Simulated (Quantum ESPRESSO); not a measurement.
# CaF2, fluorite type, strained in the (001) plane: a series in biaxial strain in the plane, part 4 of 5

Aim: how the results for CaF2, fluorite type, strained in the (001) plane change with biaxial strain in the plane.

Quantum ESPRESSO 7.5; plane-wave DFT, PBE, GBRV ultrasoft pseudopotentials.

So far. Step 2 (Variable-cell relaxation of the reference):  The last row is no step: it is a fresh SCF in the final cell with a new plane-wave basis, -0 meV from the row before. Step 3 (Variable-cell relaxation, -4 %):  The last row is no step: it is a fresh SCF in the final cell with a new plane-wave basis, -0 meV from the row before.

## Step 6: Relaxing cell and ions, -3 %

Contents of m1.relax.in:

```
&control
  prefix = 'm1.relax'
  outdir = './out'
  pseudo_dir = './pseudo'
  nstep = 40
  forc_conv_thr = 0.001
  calculation = 'vc-relax'
/
&system
  ibrav = 0
  nat = 6
  ntyp = 2
  ecutwfc = 50
  ecutrho = 250
  occupations = 'fixed'
/
&electrons
  conv_thr = 1e-10
  mixing_beta = 0.6
  electron_maxstep = 120
/
&ions
/
&cell
  cell_dofree = 'z'
  press_conv_thr = 0.3
/
ATOMIC_SPECIES
  Ca  40.0780  ca_pbe_v1.uspp.F.UPF
  F   18.9984  f_pbe_v1.4.uspp.F.UPF
CELL_PARAMETERS angstrom
  3.77865210595000 0.00000000000000 0.00000000000000
  0.00000000000000 3.77865210595000 0.00000000000000
  0.00000000000000 0.00000000000000 5.50908995300000
ATOMIC_POSITIONS crystal
  Ca  0.000000000000 0.000000000000 0.000000000000
  F   0.500000000000 0.000000000000 0.250000000400
  F   0.000000000000 0.500000000000 0.250000000400
  Ca  0.500000000000 0.500000000000 0.500000000000
  F   0.500000000000 0.000000000000 0.749999999600
  F   0.000000000000 0.500000000000 0.749999999600
K_POINTS automatic
  6 6 6 0 0 0
```

On the command line:

```
> OMP_NUM_THREADS=1 mpirun -n 4 pw.x -nk 4 -in m1.relax.in > m1.relax.out
```

The program printed:

```text
[banner, memory and clock lines left out]
Program PWSCF v.7.5 starts
[...]
Message from routine setup:
[...]
number of electrons       =        48.00
     number of Kohn-Sham states=           24
     kinetic-energy cutoff     =      50.0000  Ry
     charge density cutoff     =     250.0000  Ry
[...]
number of k points=    40
[...]
Dense  grid:    35409 G-vectors     FFT dimensions: (  36,  36,  54)
[...]
Starting wfcs are   36 randomized atomic wfcs
[...]
estimated scf accuracy    <       0.68256179 Ry
[...]
estimated scf accuracy    <       0.32464989 Ry
[...]
estimated scf accuracy    <       0.00618673 Ry
[...]
estimated scf accuracy    <       0.00492122 Ry
[...]
estimated scf accuracy    <       0.00003985 Ry
[...]
estimated scf accuracy    <       0.00000792 Ry
[...]
estimated scf accuracy    <       0.00000139 Ry
[...]
estimated scf accuracy    <       0.00000031 Ry
[...]
estimated scf accuracy    <       0.00000004 Ry
[...]
estimated scf accuracy    <          4.8E-09 Ry
[...]
estimated scf accuracy    <          6.7E-10 Ry
[...]
highest occupied level (ev):     3.7853
!    total energy              =    -345.41248784 Ry
     estimated scf accuracy    <          2.2E-11 Ry
[...]
one-electron contribution =    -132.11744416 Ry
     hartree contribution      =      91.46073267 Ry
     xc contribution           =     -61.81062620 Ry
     ewald contribution        =    -242.94515014 Ry
     convergence has been achieved in  12 iterations
[...]
Total force =     0.000000     Total SCF correction =     0.000000
[...]
estimated scf accuracy    <       0.00000533 Ry
[...]
estimated scf accuracy    <       0.00000133 Ry
[...]
estimated scf accuracy    <       0.00000011 Ry
[...]
estimated scf accuracy    <          5.6E-09 Ry
[...]
estimated scf accuracy    <          5.0E-10 Ry
[...]
estimated scf accuracy    <          1.1E-10 Ry
[...]
highest occupied level (ev):     3.7472
!    total energy              =    -345.41293663 Ry
     estimated scf accuracy    <          3.8E-13 Ry
[...]
one-electron contribution =    -132.74157197 Ry
     hartree contribution      =      91.67361356 Ry
     xc contribution           =     -61.79921869 Ry
     ewald contribution        =    -242.54575952 Ry
     convergence has been achieved in   7 iterations
[...]
Total force =     0.000000     Total SCF correction =     0.000000
[...]
estimated scf accuracy    <       0.00001246 Ry
[...]
estimated scf accuracy    <       0.00000334 Ry
[...]
estimated scf accuracy    <       0.00000025 Ry
[...]
estimated scf accuracy    <       0.00000002 Ry
[...]
estimated scf accuracy    <          9.9E-10 Ry
[...]
estimated scf accuracy    <          1.4E-10 Ry
[...]
estimated scf accuracy    <          1.5E-12 Ry
[...]
highest occupied level (ev):     3.6917
!    total energy              =    -345.41331111 Ry
     estimated scf accuracy    <          4.9E-14 Ry
[...]
one-electron contribution =    -133.66922269 Ry
     hartree contribution      =      91.99090145 Ry
     xc contribution           =     -61.78230418 Ry
     ewald contribution        =    -241.95268569 Ry
     convergence has been achieved in   8 iterations
[...]
Total force =     0.000000     Total SCF correction =     0.000000
[...]
estimated scf accuracy    <       0.00000392 Ry
[...]
estimated scf accuracy    <       0.00000101 Ry
[...]
estimated scf accuracy    <       0.00000008 Ry
[...]
estimated scf accuracy    <          4.5E-09 Ry
[...]
estimated scf accuracy    <          3.4E-10 Ry
[...]
estimated scf accuracy    <          6.1E-11 Ry
[...]
highest occupied level (ev):     3.6613
!    total energy              =    -345.41336759 Ry
     estimated scf accuracy    <          6.3E-13 Ry
[...]
one-electron contribution =    -134.18347723 Ry
     hartree contribution      =      92.16725779 Ry
     xc contribution           =     -61.77295135 Ry
     ewald contribution        =    -241.62419681 Ry
     convergence has been achieved in   7 iterations
[...]
Total force =     0.000000     Total SCF correction =     0.000000
[...]
number of electrons       =        48.00
     number of Kohn-Sham states=           24
     kinetic-energy cutoff     =      50.0000  Ry
     charge density cutoff     =     250.0000  Ry
[...]
number of k points=    40
[...]
Dense  grid:    35993 G-vectors     FFT dimensions: (  36,  36,  54)
[...]
Starting wfcs are   36 randomized atomic wfcs
[...]
estimated scf accuracy    <       0.66505136 Ry
[...]
estimated scf accuracy    <       0.31068928 Ry
[...]
estimated scf accuracy    <       0.00586052 Ry
[...]
estimated scf accuracy    <       0.00370805 Ry
[...]
estimated scf accuracy    <       0.00000922 Ry
[...]
estimated scf accuracy    <       0.00000201 Ry
[...]
estimated scf accuracy    <       0.00000151 Ry
[...]
estimated scf accuracy    <       0.00000011 Ry
[...]
estimated scf accuracy    <       0.00000001 Ry
[...]
estimated scf accuracy    <          9.3E-10 Ry
[...]
estimated scf accuracy    <          1.8E-10 Ry
[...]
estimated scf accuracy    <          1.9E-11 Ry
[...]
estimated scf accuracy    <          1.9E-12 Ry
[...]
highest occupied level (ev):     3.6613
!    total energy              =    -345.41338309 Ry
     estimated scf accuracy    <          3.5E-14 Ry
[...]
one-electron contribution =    -134.18348834 Ry
     hartree contribution      =      92.16725967 Ry
     xc contribution           =     -61.77295762 Ry
     ewald contribution        =    -241.62419681 Ry
     convergence has been achieved in  14 iterations
[...]
Total force =     0.000000     Total SCF correction =     0.000000
[...]
```

Run time: 75 s. Hardware: 4 MPI ranks of Arm Neoverse V1, shared host; peak memory 0.42 GiB.

Step by step:

```tsv
step	energy less that of the first step (eV)	largest force (eV/Å)	volume (Å³)
1	0.0000	0.0000	78.66
2	-0.0061	0.0000	79.05
3	-0.0112	0.0000	79.64
4	-0.0120	0.0000	79.97
5	-0.0122	0.0000	79.97
```

```tsv
conventional cell, symmetrised	before	after	change
a (Å)	3.779	3.779	+0.0 %
b (Å)	3.779	3.779	+0.0 %
c (Å)	5.509	5.601	+1.7 %
volume (Å³/atom)	13.11	13.33	+1.7 %
```

The relaxed structure:

```xyz
6
Lattice="3.7787 0.0000 0.0000 0.0000 3.7787 0.0000 0.0000 0.0000 5.6009" Properties=species:S:1:pos:R:3 pbc="T T T"
Ca    0.0000    0.0000    0.0000
F     1.8893    0.0000    1.4002
F     0.0000    1.8893    1.4002
Ca    1.8893    1.8893    2.8005
F     1.8893    0.0000    4.2007
F     0.0000    1.8893    4.2007
```

 The last row is no step: it is a fresh SCF in the final cell with a new plane-wave basis, -0 meV from the row before.

Numbers from this step:

```
free energy                    : -4699.5885 eV
valence top, on the run's zero : 3.661 eV
```

## Step 7: Self-consistent run, -3 %

Contents of m1.scf.in:

```
&control
  prefix = 'm1.scf'
  outdir = './out'
  pseudo_dir = './pseudo'
  calculation = 'scf'
  tprnfor = .true.
/
&system
  ibrav = 0
  nat = 6
  ntyp = 2
  ecutwfc = 40
  ecutrho = 200
  occupations = 'fixed'
  nbnd = 28
/
&electrons
  conv_thr = 1e-09
  mixing_beta = 0.6
  electron_maxstep = 120
/
ATOMIC_SPECIES
  Ca  40.0780  ca_pbe_v1.uspp.F.UPF
  F   18.9984  f_pbe_v1.4.uspp.F.UPF
CELL_PARAMETERS angstrom
  3.77865210600000 0.00000000000000 0.00000000000000
  0.00000000000000 3.77865210600000 0.00000000000000
  0.00000000000000 0.00000000000000 5.60094868000000
ATOMIC_POSITIONS crystal
  Ca  0.000000000000 0.000000000000 0.000000000000
  F   0.500000000000 0.000000000000 0.250000000200
  F   0.000000000000 0.500000000000 0.250000000200
  Ca  0.500000000000 0.500000000000 0.500000000000
  F   0.500000000000 0.000000000000 0.749999999800
  F   0.000000000000 0.500000000000 0.749999999800
K_POINTS automatic
  6 6 6 0 0 0
```

On the command line:

```
> OMP_NUM_THREADS=1 mpirun -n 4 pw.x -nk 4 -in m1.scf.in > m1.scf.out
```

The program printed:

```text
[banner, memory and clock lines left out]
Program PWSCF v.7.5 starts
[...]
Message from routine setup:
[...]
number of electrons       =        48.00
     number of Kohn-Sham states=           28
     kinetic-energy cutoff     =      40.0000  Ry
     charge density cutoff     =     200.0000  Ry
[...]
number of k points=    40
[...]
Dense  grid:    25747 G-vectors     FFT dimensions: (  36,  36,  48)
[...]
Starting wfcs are   36 randomized atomic wfcs
[...]
estimated scf accuracy    <       0.68515301 Ry
[...]
estimated scf accuracy    <       0.32963205 Ry
[...]
estimated scf accuracy    <       0.00610885 Ry
[...]
estimated scf accuracy    <       0.00303596 Ry
[...]
estimated scf accuracy    <       0.00000792 Ry
[...]
estimated scf accuracy    <       0.00000110 Ry
[...]
estimated scf accuracy    <       0.00000091 Ry
[...]
estimated scf accuracy    <       0.00000033 Ry
[...]
estimated scf accuracy    <          6.7E-09 Ry
[...]
estimated scf accuracy    <          2.6E-09 Ry
[...]
highest occupied, lowest unoccupied level (ev):     3.6609   10.9113
!    total energy              =    -345.41229521 Ry
     estimated scf accuracy    <          3.4E-10 Ry
[...]
one-electron contribution =    -134.18106826 Ry
     hartree contribution      =      92.16593324 Ry
     xc contribution           =     -61.77296338 Ry
     ewald contribution        =    -241.62419682 Ry
     convergence has been achieved in  11 iterations
[...]
Total force =     0.000000     Total SCF correction =     0.000000
[...]
```

The job ended after 13 s (4 MPI ranks; peak memory 0.34 GiB).

Read from the output:

```
free energy                          : -4699.5737 eV
conduction bottom, on the run's zero : 10.91 eV
```

## Step 8: Complex bands with pwcond.x, -3 %

Contents of m1.cbs.in:

```
&inputcond
  outdir = './out'
  prefixl = 'm1.scf'
  band_file = 'm1.cbs'
  ikind = 0
  ewind = 4.0
  epsproj = 1e-05
  nz1 = 7
  energy0 = 9.45
  denergy = -0.15
/
3
  0.00000000 0.00000000 1.00000000
  0.50000000 0.00000000 1.00000000
  0.50000000 0.50000000 1.00000000
71
```

On the command line:

```
> OMP_NUM_THREADS=1 mpirun -n 4 pwcond.x -in m1.cbs.in > m1.cbs.out
```

The program printed:

```text
[banner, memory and clock lines left out]
Program PWCOND v.7.5 starts
[citation notice left out]

[...]
./out/m1.scf.save/

     IMPORTANT: XC functional enforced from input :
     Exchange-correlation= PBE
                           (   1   4   3   4   0   0   0)
     Any further DFT definition will be discarded
     Please, verify this is what you really want

     Check: negative core charge=   -0.000001
     Reading collected, re-writing distributed wavefunctions

===== INPUT FILE containing the left lead =====

     GEOMETRY:

[...]
Right moving states:
   k1(2pi/a)   k2(2pi/a)   E-Ef (eV)
  -0.2873197  -0.0000000  -0.9000000
  -0.2873197  -0.0000000  -0.9000000
 Left moving states:
   k1(2pi/a)   k2(2pi/a)   E-Ef (eV)
   0.2873197   0.0000000  -0.9000000
   0.2873197   0.0000000  -0.9000000

---  E-Ef =   -1.0500000  k =    0.5000000   0.5000000
---  ie =         71  ik =          3
 Nchannels of the left tip =            2
 Right moving states:
   k1(2pi/a)   k2(2pi/a)   E-Ef (eV)
  -0.3925042  -0.0000000  -1.0500000
  -0.3925042  -0.0000000  -1.0500000
 Left moving states:
   k1(2pi/a)   k2(2pi/a)   E-Ef (eV)
   0.3925042  -0.0000000  -1.0500000
   0.3925042  -0.0000000  -1.0500000

[...]
```

Run time: 3 min. Hardware: 4 MPI ranks; peak memory 0.26 GiB; 12 min of CPU time.

K across = (0, 0) in the cell's reciprocal vectors; values within 0.0025 1/Å of each other count once, columns are sorted by size at each energy, a dash where no further value was kept. Table of Im kz of the slowest decaying states by energy, zero at the highest filled level of the SCF mesh:

```tsv
energy (eV)	decay 1 (Å⁻¹)	decay 2 (Å⁻¹)	decay 3 (Å⁻¹)
-1.050	0.482	0.917	1.36
-0.450	0.139	0.271	0.692
0.000	0.232	0.293	0.617
0.450	0.363	0.374	0.808
1.050	0.442	0.463	0.932
1.500	0.476	0.513	0.991
1.950	0.499	0.551	1.03
2.550	0.519	0.586	1.08
3.000	0.525	0.605	1.10
3.450	0.525	0.618	1.07
4.050	0.515	0.627	1.02
4.500	0.5	0.629	0.977
4.950	0.477	0.626	0.93
5.550	0.432	0.616	0.859
6.000	0.385	0.602	0.797
6.450	0.319	0.583	0.725
7.050	0.167	0.548	0.602
7.500	0.469	0.511	0.756
7.950	0.201	0.462	0.703
8.550	0.148	0.366	0.6
9.000	0.139	0.241	0.344
```

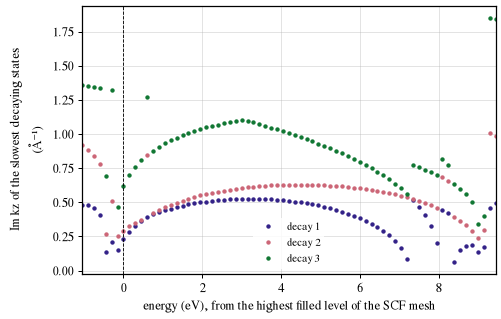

Im kz of the slowest decaying states against energy.

## Step 9: Variable-cell relaxation, 3 %

Contents of m7.relax.in:

```
&control
  prefix = 'm7.relax'
  outdir = './out'
  pseudo_dir = './pseudo'
  nstep = 40
  forc_conv_thr = 0.001
  calculation = 'vc-relax'
/
&system
  ibrav = 0
  nat = 6
  ntyp = 2
  ecutwfc = 50
  ecutrho = 250
  occupations = 'fixed'
/
&electrons
  conv_thr = 1e-10
  mixing_beta = 0.6
  electron_maxstep = 120
/
&ions
/
&cell
  cell_dofree = 'z'
  press_conv_thr = 0.3
/
ATOMIC_SPECIES
  Ca  40.0780  ca_pbe_v1.uspp.F.UPF
  F   18.9984  f_pbe_v1.4.uspp.F.UPF
CELL_PARAMETERS angstrom
  4.01238316405000 0.00000000000000 0.00000000000000
  0.00000000000000 4.01238316405000 0.00000000000000
  0.00000000000000 0.00000000000000 5.50908995300000
ATOMIC_POSITIONS crystal
  Ca  0.000000000000 0.000000000000 0.000000000000
  F   0.500000000000 0.000000000000 0.250000000400
  F   0.000000000000 0.500000000000 0.250000000400
  Ca  0.500000000000 0.500000000000 0.500000000000
  F   0.500000000000 0.000000000000 0.749999999600
  F   0.000000000000 0.500000000000 0.749999999600
K_POINTS automatic
  6 6 6 0 0 0
```

On the command line:

```
> OMP_NUM_THREADS=1 mpirun -n 4 pw.x -nk 4 -in m7.relax.in > m7.relax.out
```

The program printed:

```text
[banner, memory and clock lines left out]
Program PWSCF v.7.5 starts
[...]
Message from routine setup:
[...]
number of electrons       =        48.00
     number of Kohn-Sham states=           24
     kinetic-energy cutoff     =      50.0000  Ry
     charge density cutoff     =     250.0000  Ry
[...]
number of k points=    40
[...]
Dense  grid:    39917 G-vectors     FFT dimensions: (  40,  40,  54)
[...]
Starting wfcs are   36 randomized atomic wfcs
[...]
estimated scf accuracy    <       0.72442254 Ry
[...]
estimated scf accuracy    <       0.40007937 Ry
[...]
estimated scf accuracy    <       0.00673305 Ry
[...]
estimated scf accuracy    <       0.00639800 Ry
[...]
estimated scf accuracy    <       0.00150322 Ry
[...]
estimated scf accuracy    <       0.00004193 Ry
[...]
estimated scf accuracy    <       0.00003056 Ry
[...]
estimated scf accuracy    <       0.00008186 Ry
[...]
estimated scf accuracy    <       0.00006800 Ry
[...]
estimated scf accuracy    <       0.00005001 Ry
[...]
estimated scf accuracy    <       0.00002844 Ry
[...]
estimated scf accuracy    <       0.00000293 Ry
[...]
estimated scf accuracy    <       0.00000050 Ry
[...]
estimated scf accuracy    <       0.00000092 Ry
[...]
estimated scf accuracy    <       0.00000019 Ry
[...]
estimated scf accuracy    <       0.00000003 Ry
[...]
estimated scf accuracy    <          6.4E-09 Ry
[...]
estimated scf accuracy    <          3.1E-10 Ry
[...]
highest occupied level (ev):     2.6959
!    total energy              =    -345.41356109 Ry
     estimated scf accuracy    <          6.1E-12 Ry
[...]
one-electron contribution =    -147.07698565 Ry
     hartree contribution      =      96.63965543 Ry
     xc contribution           =     -61.56107335 Ry
     ewald contribution        =    -233.41515752 Ry
     convergence has been achieved in  19 iterations
[...]
Total force =     0.000000     Total SCF correction =     0.000000
[...]
estimated scf accuracy    <       0.00000308 Ry
[...]
estimated scf accuracy    <       0.00000110 Ry
[...]
estimated scf accuracy    <       0.00000006 Ry
[...]
estimated scf accuracy    <          7.8E-09 Ry
[...]
estimated scf accuracy    <          1.3E-10 Ry
[...]
highest occupied level (ev):     2.7381
!    total energy              =    -345.41378641 Ry
     estimated scf accuracy    <          2.4E-11 Ry
[...]
one-electron contribution =    -146.67326151 Ry
     hartree contribution      =      96.49790315 Ry
     xc contribution           =     -61.56721677 Ry
     ewald contribution        =    -233.67121129 Ry
     convergence has been achieved in   6 iterations
[...]
Total force =     0.000000     Total SCF correction =     0.000000
[...]
estimated scf accuracy    <       0.00000370 Ry
[...]
estimated scf accuracy    <       0.00000131 Ry
[...]
estimated scf accuracy    <       0.00000007 Ry
[...]
estimated scf accuracy    <          9.1E-09 Ry
[...]
estimated scf accuracy    <          1.6E-10 Ry
[...]
estimated scf accuracy    <          2.4E-11 Ry
[...]
estimated scf accuracy    <          3.2E-12 Ry
[...]
estimated scf accuracy    <          2.4E-12 Ry
[...]
highest occupied level (ev):     2.7851
!    total energy              =    -345.41396694 Ry
     estimated scf accuracy    <          2.0E-13 Ry
[...]
one-electron contribution =    -146.22696936 Ry
     hartree contribution      =      96.34139727 Ry
     xc contribution           =     -61.57400520 Ry
     ewald contribution        =    -233.95438965 Ry
     convergence has been achieved in   9 iterations
[...]
Total force =     0.000000     Total SCF correction =     0.000000
[...]
estimated scf accuracy    <       0.00000791 Ry
[...]
estimated scf accuracy    <       0.00000257 Ry
[...]
estimated scf accuracy    <       0.00000016 Ry
[...]
estimated scf accuracy    <       0.00000002 Ry
[...]
estimated scf accuracy    <          4.3E-10 Ry
[...]
estimated scf accuracy    <          4.9E-12 Ry
[...]
estimated scf accuracy    <          1.7E-12 Ry
[...]
estimated scf accuracy    <          1.4E-12 Ry
[...]
highest occupied level (ev):     2.8571
!    total energy              =    -345.41410296 Ry
     estimated scf accuracy    <          9.3E-14 Ry
[...]
one-electron contribution =    -145.55336944 Ry
     hartree contribution      =      96.10572796 Ry
     xc contribution           =     -61.58429763 Ry
     ewald contribution        =    -234.38216385 Ry
     convergence has been achieved in   9 iterations
[...]
Total force =     0.000000     Total SCF correction =     0.000000
[...]
estimated scf accuracy    <       0.00000089 Ry
[...]
estimated scf accuracy    <       0.00000031 Ry
[...]
estimated scf accuracy    <       0.00000002 Ry
[...]
estimated scf accuracy    <          2.1E-09 Ry
[...]
estimated scf accuracy    <          4.1E-11 Ry
[...]
estimated scf accuracy    <          3.5E-12 Ry
[...]
highest occupied level (ev):     2.8812
!    total energy              =    -345.41411177 Ry
     estimated scf accuracy    <          4.7E-13 Ry
[...]
one-electron contribution =    -145.32927660 Ry
     hartree contribution      =      96.02746674 Ry
     xc contribution           =     -61.58773249 Ry
     ewald contribution        =    -234.52456942 Ry
     convergence has been achieved in   7 iterations
[...]
Total force =     0.000000     Total SCF correction =     0.000000
[...]
number of electrons       =        48.00
     number of Kohn-Sham states=           24
     kinetic-energy cutoff     =      50.0000  Ry
     charge density cutoff     =     250.0000  Ry
[...]
number of k points=    40
[...]
Dense  grid:    39267 G-vectors     FFT dimensions: (  40,  40,  54)
[...]
Starting wfcs are   36 randomized atomic wfcs
[...]
estimated scf accuracy    <       0.69161206 Ry
[...]
estimated scf accuracy    <       0.35601508 Ry
[...]
estimated scf accuracy    <       0.00613329 Ry
[...]
estimated scf accuracy    <       0.00434618 Ry
[...]
estimated scf accuracy    <       0.00058437 Ry
[...]
estimated scf accuracy    <       0.00001391 Ry
[...]
estimated scf accuracy    <       0.00000036 Ry
[...]
estimated scf accuracy    <       0.00000014 Ry
[...]
estimated scf accuracy    <       0.00000002 Ry
[...]
estimated scf accuracy    <       0.00000002 Ry
[...]
estimated scf accuracy    <          4.3E-10 Ry
[...]
estimated scf accuracy    <          1.4E-11 Ry
[...]
highest occupied level (ev):     2.8812
!    total energy              =    -345.41409670 Ry
     estimated scf accuracy    <          1.6E-13 Ry
[...]
```

Wall time 1.7 min (4 MPI ranks); peak memory 0.45 GiB; 7 min of CPU time.

The steps of the relaxation:

```tsv
step	energy less that of the first step (eV)	largest force (eV/Å)	volume (Å³)
1	0.0000	0.0000	88.69
2	-0.0031	0.0000	88.40
3	-0.0055	0.0000	88.09
4	-0.0074	0.0000	87.61
5	-0.0075	0.0000	87.45
6	-0.0073	0.0000	87.45
```

```tsv
conventional cell, symmetrised	before	after	change
a (Å)	4.012	4.012	-0.0 %
b (Å)	4.012	4.012	-0.0 %
c (Å)	5.509	5.432	-1.4 %
volume (Å³/atom)	14.78	14.58	-1.4 %
```

The relaxed structure:

```xyz
6
Lattice="4.0124 0.0000 0.0000 0.0000 4.0124 0.0000 0.0000 0.0000 5.4320" Properties=species:S:1:pos:R:3 pbc="T T T"
Ca    0.0000    0.0000    0.0000
F     2.0062    0.0000    1.3580
F     0.0000    2.0062    1.3580
Ca    2.0062    2.0062    2.7160
F     2.0062    0.0000    4.0740
F     0.0000    2.0062    4.0740
```

 The last row is no step: it is a fresh SCF in the final cell with a new plane-wave basis, +0 meV from the row before.

Numbers from this step:

```
free energy                    : -4699.5982 eV
valence top, on the run's zero : 2.881 eV
```

(Continued in part 5 of 5.)

[Logs are printed without paths, hosts, clocks, repeated set-up lines and the standing remarks that a program may print on its own settings, such as how far it seeks lower states.]

[Hosts, paths, dates, database ids (printed as entryN), source tags and the programs' standing remarks are cut or masked in the printed files.]

[Maps of the electrostatic potential energy from the unnamed code leave out the sawtooth potential of an applied field or a dipole correction, so their vacuum need not be flat; planar profiles and work functions include it.]
